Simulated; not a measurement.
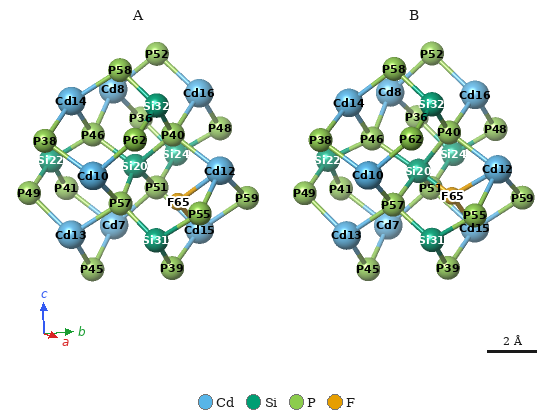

Two geometries of a defect cell of composition Cd16Si16P32F (cell charge −1), drawn at one scale. One is the start of a relaxation, the other its converged end. Style: ball-and-stick. Shown: the atoms within 5.0 Å of the atom that moves most (axes of the cell of the calculation, reduced to other axes (origin shifted)), slightly off an axis. Lengths and directions refer to the drawn axes.

The calculation used DFT, PBEsol, PAW, plane waves. Set-up: plane-wave cutoff 420 eV; k-point mesh 1 × 1 × 1; mesh shifted by (0.25, 0.25, 0.25); no spin polarisation; atoms relaxed in a fixed cell; force threshold 0.03 eV/Å; at most 80 steps.

Which one is relaxed?

Answer. Structure B is the relaxed one. The largest move is that of Si20, 0.37 Å along [2 3 −2]. Largest moves by element: Si 0.37 Å, F 0.27 Å, P 0.22 Å, Cd 0.16 Å. The cell stays as it was. Among the contacts that change: Si20–F65 2.373 → 1.783 Å, Si20–P46 2.281 → 2.434 Å, Cd15–F65 2.385 → 2.532 Å, Cd12–P55 2.459 → 2.569 Å. New bonds form, among them: Si20–F65 (2.37 → 1.78 Å). Among the angles between lasting bonds that change: Si20–P57–Si31 118.9° → 103.2°, P46–Si20–P57 111.9° → 97.8°, Cd15–P51–Si20 111.7° → 98.9°. Over 12 geometry steps the energy falls by 1.100 eV per cell of the calculation. Largest force component: 1.7 eV/Å at the start, 0.019 eV/Å at the end.

Limits of the set-up: the cell is charged, on a uniform background, and energies carry no finite-size correction.

Cost: the PBEsol relaxation behind this (65 atoms in its input) took 11 s (wall time) on one NVIDIA GB200 GPU, with 8 threads of Arm Neoverse V2. Command: `dft run in.yaml --threads 8 --pin off --max-ram 118750MiB --runs-dir r --events-out ev --progress --plain --backend cuda --devices 0, --max-vram 170GiB`. The host was shared, and the program was a development build.
